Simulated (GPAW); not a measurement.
# Mo chain with two Au atoms in line: one junction, four ways to compute it

The conductance of a Mo chain with two Au atoms in line at zero bias, for electrons of each energy, on one geometry (GPAW), by PBE and DZP basis; PBE and SZP basis; PBE and SZ basis; RPBE and DZP basis. SZ, SZP and DZP are atomic-orbital bases of growing size. The atoms stand where they were built, without relaxation. Spin–orbit coupling is left out. Both spins are treated alike.

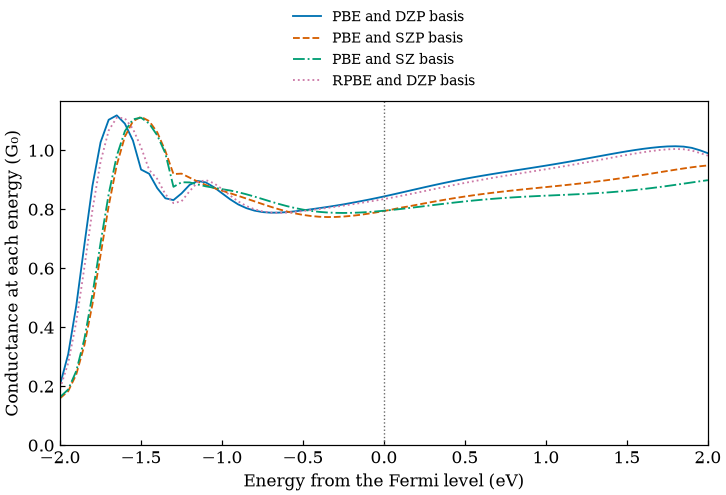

| run | conductance at the Fermi level (G₀ = 2e²/h) |
| --- | --- |
| PBE and DZP basis | 0.843 |
| PBE and SZP basis | 0.794 |
| PBE and SZ basis | 0.795 |
| RPBE and DZP basis | 0.834 |

At the Fermi level the conductances lie within 7 % of each other. Over the whole window the curves differ from the first one by 0.11, 0.12 and 0.02 (root mean square). The largest difference from the first one anywhere in the window is 0.40 G₀.

Wall times in the study that this comes from, which may hold more runs than are used here (GPAW, transmission, Mo7Au, 16 atoms, k-mesh 1×1×2, transverse mesh 1×1), all on 1 thread of Arm Neoverse V2, shared host:

| level | basis | wall time |
| --- | --- | --- |
| PBE, LCAO | dzp | 3.2 min |
| PBE, LCAO | szp(dzp) | 2 min |
| PBE, LCAO | sz(dzp) | 91 s |
| RPBE, LCAO | dzp | 3.4 min |
